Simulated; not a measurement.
# CH₂OSSi with the probe H2: a probe moved round a molecule, part 2 of 2

Aim: map the energy of CH₂OSSi (SMILES OC=[Si]=S) with the probe H2 over two coordinates, and find its wells, ridges and stiffness.

RKS PBE-D4/def2-SVPD.

## Step 8: All points together

345 points were computed. Energies in meV, from molecule and probe far apart, each relaxed in its own basis (no counterpoise correction); the table lists every other line.

```
y of the probe's H atom (Å) ↓, x of the probe's H atom (Å) →  −4.29  −3.51  −2.73  −1.95  −1.17  −0.39  0.39  1.17  1.95  2.73  3.51  4.29
                                                        2.73     −8    −14    −22    −31    −37    −36   −34   −36   −37   −33   −25   −17
                                                        2.34    −10    −17    −27    −38    −42    −33   −24   −30   −40   −40   −31   −21
                                                        1.95    −12    −20    −32    −44    −43    −20    −2   −14   −36   −44   −37   −26
                                                        1.56    −14    −23    −35    −49    −41     −2    27    13   −24   −45   −42   −30
                                                        1.17    −16    −24    −35    −50    −38     15    56    44    −4   −41   −45   −33
                                                        0.78    −17    −23    −33    −49    −37     21    73    71    18   −32   −45   −35
                                                        0.39    −18    −21    −28    −47    −41     14    71    83    38   −21   −43   −36
                                                        0.00    −18    −21    −25    −45    −48     −5    50    76    46   −13   −40   −36
                                                       −0.39    −19    −22    −25    −45    −55    −26    19    52    39   −11   −37   −35
                                                       −0.78    −20    −25    −31    −48    −60    −43    −9    22    20   −17   −36   −33
                                                       −1.17    −20    −28    −37    −50    −60    −51   −29    −5    −4   −25   −35   −32
                                                       −1.56    −19    −29    −40    −50    −55    −51   −39   −25   −24   −32   −35   −29
                                                       −1.95    −17    −27    −38    −45    −48    −46   −41   −35   −33   −35   −33   −27
                                                       −2.34    −15    −23    −33    −38    −39    −39   −38   −36   −34   −33   −29   −23
                                                       −2.73    −12    −19    −26    −30    −31    −31   −31   −31   −31   −29   −25   −19
```

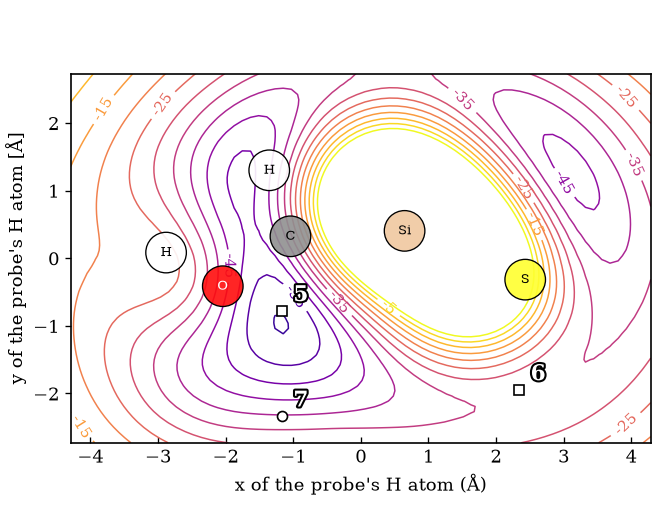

The map; numbers mark the steps of this session that print a point's run. In the figure: contour lines labelled in meV, labelled circles for the molecule's atoms, projected on the plane. Between grid points the surface is interpolated.

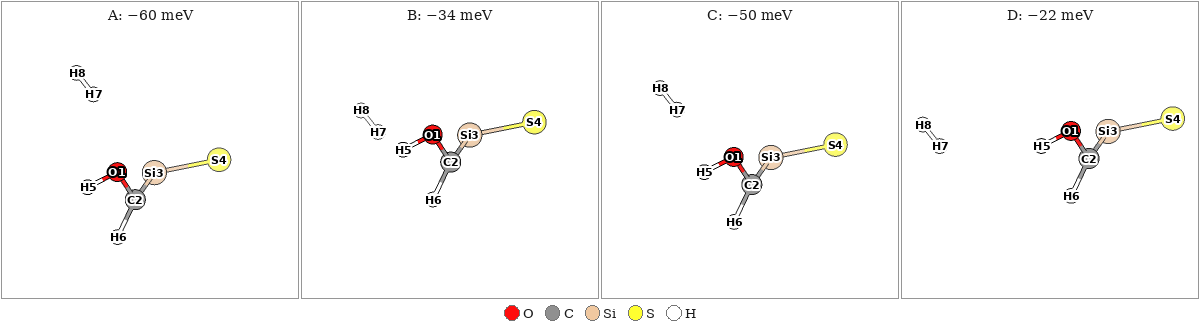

Structures on the grid, at one scale: A at (−1.17 Å, −0.78 Å); B at (0.78 Å, 2.73 Å); C at (−1.56 Å, 0.39 Å); D at (−2.73 Å, 2.73 Å).

The charge on the probe (e) at each point:

```csv
"y of the probe's H atom (Å) ↓, x of the probe's H atom (Å) →",−4.29,−3.51,−2.73,−1.95,−1.17,−0.39,0.39,1.17,1.95,2.73,3.51,4.29
2.73,0.002,0.004,0.006,0.013,0.028,0.042,0.050,0.051,0.037,0.018,0.008,0.004
2.34,0.004,0.007,0.011,0.023,0.046,0.061,0.068,0.070,0.052,0.027,0.011,0.005
1.95,0.007,0.011,0.017,0.035,0.066,0.081,0.082,0.084,0.066,0.037,0.016,0.007
1.56,0.010,0.014,0.023,0.049,0.085,0.096,0.085,0.088,0.076,0.050,0.023,0.009
1.17,0.012,0.016,0.027,0.062,0.098,0.099,0.074,0.078,0.081,0.063,0.032,0.012
0.78,0.014,0.014,0.028,0.074,0.106,0.092,0.057,0.056,0.080,0.074,0.041,0.015
0.39,0.014,0.010,0.024,0.079,0.106,0.086,0.049,0.036,0.075,0.083,0.048,0.018
0.00,0.014,0.011,0.024,0.076,0.099,0.086,0.053,0.031,0.069,0.086,0.051,0.020
−0.39,0.015,0.018,0.031,0.065,0.084,0.085,0.062,0.042,0.067,0.082,0.050,0.019
−0.78,0.016,0.025,0.039,0.052,0.066,0.077,0.067,0.055,0.065,0.072,0.044,0.017
−1.17,0.016,0.028,0.040,0.041,0.049,0.062,0.061,0.056,0.060,0.058,0.035,0.015
−1.56,0.015,0.027,0.037,0.033,0.036,0.045,0.047,0.047,0.049,0.044,0.026,0.011
−1.95,0.013,0.024,0.031,0.026,0.026,0.032,0.033,0.033,0.035,0.030,0.018,0.009
−2.34,0.011,0.020,0.024,0.021,0.020,0.022,0.022,0.022,0.023,0.019,0.012,0.007
−2.73,0.008,0.015,0.018,0.016,0.015,0.015,0.014,0.014,0.014,0.012,0.008,0.006
```

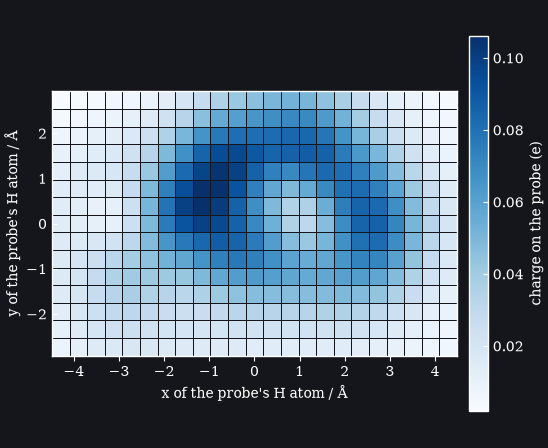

The charge on the probe over the grid. The picture shows one coloured cell a grid point.

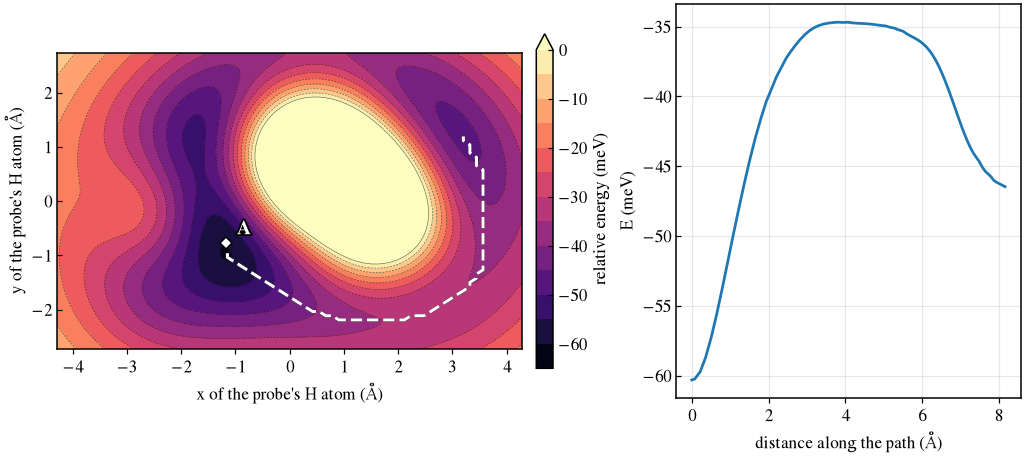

The easiest path on the interpolated surface, from A. Drawn: filled contours, a line along the lowest path, one colour for all values above the top of the scale, the energy along the path at the right.

## Step 9: Results

What follows sums up all 2 parts.

| quantity | value |
| --- | --- |
| lowest point | (−1.17 Å, −0.78 Å), −60 meV |
| highest computed point | (0.78 Å, 0.39 Å), 145 meV above the lowest |
| charge on the probe (e) | 0.002 at (−4.29 Å, 2.73 Å) to 0.106 at (−1.17 Å, 0.39 Å); 0.066 at the lowest point |
| time for the whole task | 21 min on 1 thread, shared host |

In words: The lowest computed point is at (−1.17 Å, −0.78 Å), −60 meV from molecule and probe far apart, each relaxed in its own basis (no counterpoise correction). There is a further well near (3.12 Å, 1.17 Å) (14 meV above the lowest at that grid point). The highest computed point, (0.78 Å, 0.39 Å), lies 145 meV above the lowest. On the interpolated surface the easiest way out of the lowest well to the well at (3.12 Å, 1.17 Å) passes a barrier of about 26 meV. Near the minimum the curvatures are about 0.026 and 0.052 eV/Å² along the soft and the stiff direction. No counterpoise correction was made, so wells between separate parts tend to come out somewhat too deep.

Hardware used for the timed run behind this: one thread of Arm Neoverse V2. The machine was shared with other jobs. The program was a development build.
